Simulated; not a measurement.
**Si2Ag2Br at fixed geometry**

Aim: for Si2Ag2Br, derived from a known structure by exchanging atoms, find whether it is a metal or has a gap, how the charge is shared and how far the cell is from equilibrium. The atoms and the cell stay fixed.

Method: DFT, PBE, no spin polarisation, plane waves, PAW.

**1. The cell**

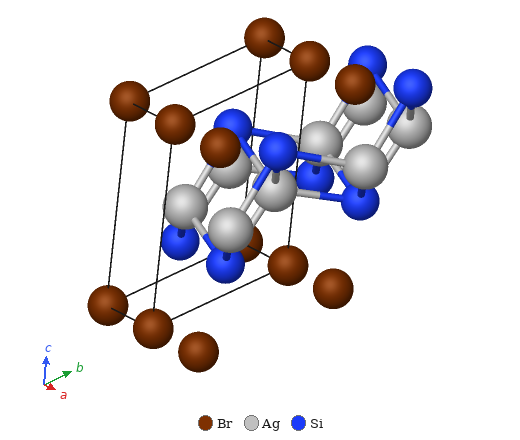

The cell, seen slightly off an axis (bromine brown, silver light grey, silicon blue). 2×2×1 cells are drawn.

Cell: a = 4.283 Å, b = 3.981 Å, c = 6.060 Å, α = 69.45°, β = 70.05°, γ = 90.93°. Nearest neighbours (Å): Br1: 8 Si at 3.08 to 3.30, 8 Ag at 3.25 to 3.48; Ag2: 4 Si at 2.40 to 2.52, 4 Ag at 2.88 to 2.99, 4 Br at 3.25 to 3.43; Ag3: 4 Si at 2.35 to 2.61, 4 Ag at 2.88 to 2.99, 4 Br at 3.26 to 3.48; Si4: 4 Ag at 2.35 to 2.52, 1 Si at 2.59; Si5: 4 Ag at 2.40 to 2.61, 1 Si at 2.59.

Structure file:

```
Br Ag Si
1.0
    -0.03336    4.28322    0.01657
     3.98050   -0.03336   -0.06627
     2.05713    2.10404   -5.29820
Br Ag Si
1 2 2
Direct
  0.99900 0.01258 0.99699
  0.75050 0.25461 0.49072
  0.25888 0.74691 0.48213
  0.37147 0.38344 0.24022
  0.61636 0.61010 0.75031
```

It is a restart: the density comes from an earlier run on this cell.

**2. The calculation**

input.yaml

```yaml
crystal:
  lattice:
    - [-0.033362, 4.283218, 0.016567]
    - [3.980496, -0.033362, -0.066273]
    - [2.057132, 2.104038, -5.298196]
  atoms:
    - { symbol: Br, position: [0.999002, 0.012576, 0.996988] }
    - { symbol: Ag, position: [0.750499, 0.254608, 0.490719] }
    - { symbol: Ag, position: [0.258882, 0.746912, 0.482125] }
    - { symbol: Si, position: [0.371474, 0.383438, 0.240225] }
    - { symbol: Si, position: [0.616359, 0.610096, 0.750311] }
kpoints:
  mp_grid: { grid: [5, 5, 4], shift: [0.5, 0.5, 0.0] }
magnetization:
  spin_polarized: false
scf:
  occupations: { method: gaussian, width: 0.0425 }
  lower_state_search: "off"
  max_iter: 200
hamiltonian:
  pseudopotentials: { kind: paw }
  xc: pbe
basis:
  ecutwfc: 420
  fft_grid_basis: typed
output:
  forces: true
  stress: true
  eigenvalues: true
  bader: true
  populations: true
  elf: true
  write_potential: true
  volumetric_format: npy
  dos:
    e_range: [-12, 8]
    de: 0.05
    projected: { site_lists: { Ag: [Ag], Br: [Br], Si: [Si] } }
checkpoint:
  read: saved_state
```

Log:

```text
Warning: checkpoint.read: basis.xc_grid differs: saved 1, current 2 (points along each axis for each point of the dense box; where the key is left out runs that use forces, runs that use the stress, dielectric runs by a finite field, finite-displacement phonons, runs of phonons.displacement_patterns under a GGA or a meta-GGA, phonons by method: dfpt, dielectric runs by the response, runs on support functions, runs on PAW files under a meta-GGA or a hybrid on one, runs at kind: all_electron or under a hybrid on a GGA, runs under a text's formulas of a gradient, and runs on PAW files that evaluate rPW86 or Becke's exchange or LYP's correlation can take a finer level, which can go by the root key accuracy; a number is taken as typed: the saved number, typed, holds this deck to the state's level, where the deck is accepted there); the SCF iterates at this deck's level from the saved density; a trajectory continued from that state goes on on another energy surface; basis.xc_grid: 1, typed and accepted, keeps it on the saved one
Warning: RAYON_NUM_THREADS=2 ignored (pool sized by the plan → 2); use --threads N
Engine: dft, aarch64-unknown-linux-gnu
Pseudopotentials: kind: paw
Pseudopotential: Br, paw, valence charge 7, recommended cutoff 420 eV (normal), Br.paw
Pseudopotential: Ag, paw, valence charge 19, recommended cutoff 420 eV (normal), Ag.paw
Pseudopotential: Si, paw, valence charge 4, recommended cutoff 420 eV (normal), Si.paw
Functional definition: PBE
  parameter kappa = 0.804
  parameter beta = 0.06672455060314922
  exchange = pbe_x(kappa = kappa, mu = beta*pi^2/3)
  correlation = pbe_c(beta = beta)
Crystal: 5 atoms, lattice volume = 89.876 Å³
Basis set: ecut = 420 eV, 1751 PW (Γ), exchange–correlation on 60×54×90 points (8 copies of the dense FFT grid, shifted against one another)
Bands: 32, of which v1, the nominal top of the filled ones, is band 27 counted from 1 (26 counted from 0)
Symmetry: 1 space group operations
Space group: P1 (ITA 1), of the structure as read, at distance tolerance 4.5e-5 Å
k-points: 51 of 100 (time reversal used)
Non-local potential: Br, projectors of the file, l = 0: 2, l = 1: 2, l = 2: 2
Non-local potential: Ag, projectors of the file, l = 0: 3, l = 1: 2, l = 2: 2, l = 3: 1
Non-local potential: Si, projectors of the file, l = 0: 2, l = 1: 2, l = 2: 2
PAW form: soft (Blöchl's): semilocal exchange-correlation on the pseudo side does not see the compensation charge
PAW one-centre angular grid: Br, 110 points (default); XC on 64 Gauss nodes
PAW one-centre angular grid: Ag, 590 points (default); XC on 64 Gauss nodes
PAW one-centre angular grid: Si, 110 points (default); XC on 64 Gauss nodes
Initial density: read from a saved state, or passed on in memory by an earlier SCF of this step, an earlier step, the calling program or the single point that the run made first
Initial wavefunctions: pseudopotential atomic-orbital guess
Functional: x = pbe(κ = 0.804, μ = 0.2195149727645171), c = pbe(β = 0.06672455060314922)
iter 1 solved again at ethr=3.40e-7 eV; its pass at ethr=3.10e-3 eV (dr2=1.80e-4 eV) is discarded
SCF iter   1: F=—  HF=-19233.240751 eV  |F-HF|=—  |Δ(HF+E_count)|=         —  Δρ=5.36e-4  dr2=1.82e-4  ethr=3.40e-7  ⟨swp⟩=4.3  Hψ=12077  notcnv=0
preconditioner: auto → Kerker (q_TF=auto, 2.498 Å⁻¹)  [metal: Δε(μ)=0.030 eV  Ē_g=8.788 eV  σ=0.043 eV  W_gap=0.38  n_scr=32 (ndim 8)  ℏωp=23.8 eV  f_vac=0.000  D(μ)=2.70/eV (n_scr^D=18)]
SCF iter   2: F=—  HF=-19233.240897 eV  |F-HF|=—  |Δ(HF+E_count)|=   1.47e-4  Δρ=2.90e-4  dr2=5.04e-5  ethr=3.40e-7  ⟨swp⟩=2.0  Hψ=2489  notcnv=0
SCF iter   3: F=—  HF=-19233.240956 eV  |F-HF|=—  |Δ(HF+E_count)|=   5.90e-5  Δρ=9.24e-5  dr2=1.05e-5  ethr=9.50e-8  ⟨swp⟩=2.4  Hψ=2585  notcnv=0
SCF iter   4: F=—  HF=-19233.240957 eV  |F-HF|=—  |Δ(HF+E_count)|=   8.83e-7  Δρ=3.04e-5  dr2=7.31e-7  ethr=1.97e-8  ⟨swp⟩=2.1  Hψ=2394  notcnv=0
SCF iter   5: F=-19233.240958 eV  HF=-19233.240958 eV  |F-HF|=4.75e-8  |Δ(HF+E_count)|=   6.07e-7  Δρ=7.72e-6  dr2=8.45e-8  ethr=1.89e-10  ⟨swp⟩=8.3  Hψ=12771  notcnv=0
SCF 1 converged in 5 iterations: F = -19233.240958 eV  dr2 = 8.45e-8
SCF converged after 5 iterations
Free energy (F): -19233.240958 eV
Harris-Foulkes:  -19233.240958 eV  (|F-HF|=4.75e-8)
Internal energy: -19233.238535 eV  (E = F + TS)
E sigma→0 (E₀):  -19233.239746 eV
Entropy (-TS):   -0.002423 eV (-0.485 meV/atom)
Fermi energy:    11.936788 eV
--- Per-component energies (eV) ---
  E_band       = -635.071639
  E_kinetic    = 1271.995431
  E_local      = -7166.617259  (includes V_loc(G=0)·N_el)
  E_nonlocal   = 278.866964
  E_hartree    = 3242.589248
  E_xc         = -747.576472
  E_vxc        = -671.020758  (∫ρ·V_xc dr)
  E_paw        = -11072.047753  (= ΣΔE_a)
  E_vpaw       = -833.501040  (= ΣTr[D̂ρ^β])
  E_aug_tail   = 0.000641  (compensation charges beyond the density's cutoff)
  E_ewald      = -5040.449336
  E_smearing   = -0.002423  (= −TS)
  E_closure    = -0.000000  (closes the sum)
  Σ components = -19233.240958   (vs F -19233.240958, Δ=0.00e0)
--- Forces (eV/Å), atoms counted from 1 ---
  atom   1  Br    -0.02941485    -0.02043839     0.17442692
  atom   2  Ag    -0.23010967    -0.00706784     0.37132175
  atom   3  Ag     0.35148419    -0.16981300    -1.00387420
  atom   4  Si    -0.20294331     0.04800562     2.36042748
  atom   5  Si     0.11098742     0.14932539    -1.90227149
  max |Σ_I F_I| component: 3.05e-5 eV/Å
--- Stress (GPa, compression-positive) ---
       18.406938      -0.238287      -0.641813
       -0.238287      13.145879      -0.947612
       -0.641814      -0.947611      10.627469
  P = ⅓ Tr σ = 14.0601 GPa (140.601 kbar)
--- Band table (eV; the first three rows and the last of 51) ---
  k-point 0: bands = ["-81.3321", "-81.2909", "-44.8853", "-44.7933", "-44.7842", "-44.7672", "-44.7352", "-44.7112", "-3.8649", "1.9373", "3.1213", "4.9198", "5.1252", "5.1817", "5.5065", "5.7397", "6.4203", "6.7335", "6.8221", "6.9248", "7.5240", "8.2077", "8.5032", "9.3036", "9.6903", "10.8741", "11.9562", "13.8112", "13.9744", "15.5374", "16.6062", "17.1852"]
  k-point 1: bands = ["-81.3321", "-81.2909", "-44.8853", "-44.7933", "-44.7842", "-44.7672", "-44.7352", "-44.7112", "-3.8590", "1.9460", "3.0558", "4.9242", "5.1339", "5.2095", "5.4955", "5.7543", "6.4143", "6.7163", "6.7729", "6.9219", "7.4946", "8.1805", "8.4498", "9.3853", "9.8451", "11.1342", "11.8235", "14.0051", "14.0412", "15.5049", "16.5116", "16.9179"]
  k-point 2: bands = ["-81.3321", "-81.2909", "-44.8853", "-44.7933", "-44.7842", "-44.7672", "-44.7352", "-44.7112", "-3.8099", "1.9246", "2.6519", "5.0554", "5.2500", "5.3719", "5.5435", "5.6803", "6.2929", "6.6277", "6.6674", "6.9194", "7.3245", "7.9491", "8.3738", "9.5466", "11.2771", "11.8352", "12.0088", "14.3080", "14.6796", "15.0634", "15.2098", "16.9285"]
  k-point 50: bands = ["-81.3316", "-81.2913", "-44.8897", "-44.8224", "-44.7755", "-44.7410", "-44.7306", "-44.7199", "-3.4869", "2.7175", "3.5895", "4.6465", "4.9342", "5.6653", "5.8902", "6.1423", "6.2979", "6.4311", "6.5484", "6.6768", "6.7483", "6.8267", "8.0165", "9.1456", "9.6553", "9.7877", "11.3270", "11.4183", "13.5829", "14.3479", "17.9170", "18.2657"]
--- Löwdin populations: 5 sites ---
  site symbol       q [e]
     0     Br      7.1437
     1     Ag     18.3699
     2     Ag     18.3693
     3     Si      4.3539
     4     Si      4.3427
  spilling = 0.007936 (of n_electrons = 53.000000)
--- Bader charges: 5 sites ---
  site symbol  charge [e]  shift [e]
     0     Br     -0.4225     0.0000
     1     Ag     -0.2468     0.0001
     2     Ag     -0.2762     0.0001
     3     Si      0.5045     0.0003
     4     Si      0.4410     0.0003
  estimated error of the sums over rays = 7.5e-4 e
```

Wall time 34 s (2 threads of an Arm CPU, shared host); peak memory 0.4 GiB.

**3. Forces on the atoms, stress on the cell**

The largest forces, with each atom's nearest neighbour:

| atom | force (eV/Å) | nearest | distance (Å) | direction |
| --- | --- | --- | --- | --- |
| Si4 | 2.370 | Ag3 | 2.35 | away from it |
| Si5 | 1.911 | Ag2 | 2.40 | away from it |
| Ag3 | 1.077 | Si4 | 2.35 | away from it |
| Ag2 | 0.437 | Si5 | 2.40 | away from it |
| Br1 | 0.178 | Si5 | 3.08 | across |

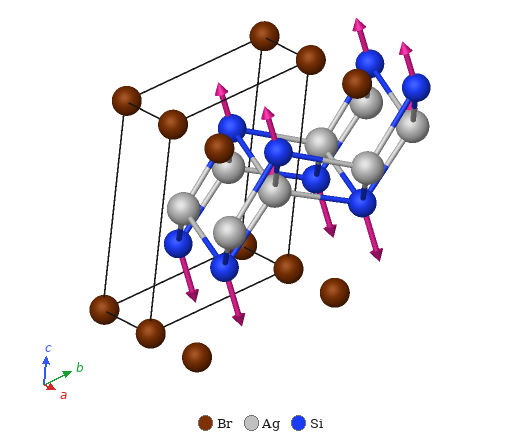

Forces as arrows; the longest is 2.37 eV/Å.

Diagonalising the stress gives 10.25, 13.46, 18.46 GPa, so P = 14.06 GPa (positive in compression).

**4. States by energy**

Counts of states in windows (eV from the Fermi level; tetrahedra), total and projected:

| from | to | total | Ag d | Br p | Si s | Si p |
| --- | --- | --- | --- | --- | --- | --- |
| -8.0 | -7.0 | 0.31 | 0.20 | 0.02 | 0.00 | 0.06 |
| -7.0 | -6.0 | 9.14 | 7.05 | 0.64 | 0.11 | 1.04 |
| -6.0 | -5.0 | 9.34 | 8.07 | 0.41 | 0.13 | 0.52 |
| -5.0 | -4.0 | 2.80 | 1.50 | 0.61 | 0.07 | 0.49 |
| -4.0 | -3.0 | 3.09 | 0.74 | 1.38 | 0.20 | 0.62 |
| -3.0 | -2.0 | 2.51 | 0.34 | 1.27 | 0.27 | 0.48 |
| -2.0 | -1.0 | 1.57 | 0.24 | 0.37 | 0.15 | 0.58 |
| -1.0 | 0.0 | 2.03 | 0.21 | 0.34 | 0.17 | 1.02 |
| 0.0 | 1.0 | 2.34 | 0.22 | 0.35 | 0.11 | 1.42 |
| 1.0 | 2.0 | 2.32 | 0.18 | 0.31 | 0.06 | 1.55 |
| 2.0 | 3.0 | 1.35 | 0.07 | 0.04 | 0.15 | 0.86 |
| 3.0 | 4.0 | 1.27 | 0.05 | 0.02 | 0.11 | 0.67 |

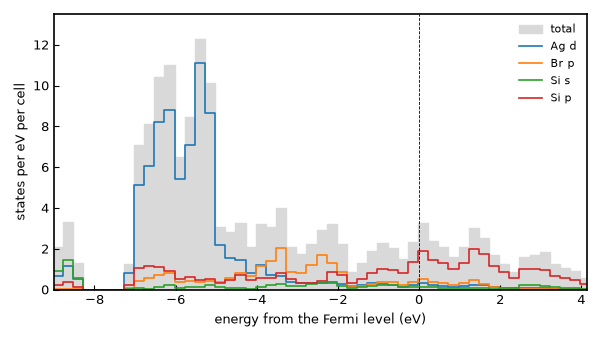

Total and projected density of states, in bins of 0.25 eV.

**5. Charges**

By element, from the tables in the log (a charge is positive for electrons lost): Löwdin charges also hold the electrons that the projection spills.

```csv
element,atoms,Bader charge (e),Bader volume (Å³),Löwdin charge (e)
Br,1,-0.42,24.2,-0.14
Ag,2,-0.28 to -0.25,17.7 to 17.8,+0.63
Si,2,+0.44 to +0.50,14.7 to 15.5,-0.35 to -0.34
```

The Löwdin projection spills 0.8 % of the electrons and depends on the orbitals chosen; where it disagrees with Bader's partition, neither is an observable.

**6. Real-space fields**

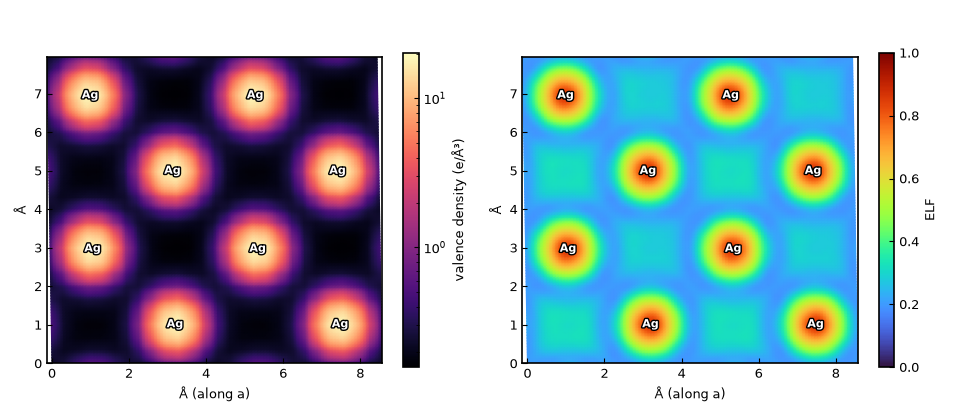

Valence density (left, log scale) and ELF (right) in the plane spanned by a and b at height 0.491 along c (axes of the input's cell); atoms within 0.2 Å are lettered, 2×2 cells. Near the nuclei they are pseudo-fields.

Scans along the contacts give these minima of the density:

```csv
contact,length (Å),minimum at (fraction),density (e/Å³),ELF
Ag3–Si4,2.346,none clear,–,–
Si4–Si5,2.587,none clear,–,–
Br1–Si5,3.080,0.53,0.159,0.22
Br1–Ag2,3.252,0.53,0.127,0.10
```

**7. Summary of results**

| quantity | value |
| --- | --- |
| largest force | 2.370 eV/Å on Si4 |
| pressure | 14.1 GPa |
| formation energy (elements from separate runs) | 0.53 eV/atom |
| character | metal |
| density of states, mean within 0.25 eV of the Fermi level | 2.8 per eV per cell |
| Bader charges | Br -0.42, Ag -0.28 to -0.25, Si +0.44 to +0.50 e |

What this shows: The cell is metallic; within 0.25 eV of the Fermi level the density of states averages 2.8 per eV per cell, mostly Si p (59 %) and Br p (16 %). Forces reach 2.4 eV/Å, so the geometry is far from rest and the levels are not those of the relaxed cell. Against the elements' reference phases (solid Br2 (Cmce), Ag fcc, Si diamond; separate runs with the same functional) the formation energy is 0.53 eV per atom, so at this geometry it is not bound against them. At 14.1 GPa the cell is compressed and would expand, and unequal principal stresses would change its shape. By Bader's partition Si gives up most (+0.47 e) and Br takes most (-0.42 e).

Limits of this run: an odd count of electrons without spin polarisation forces a partly filled band; the k mesh is coarse for a cell without a gap.
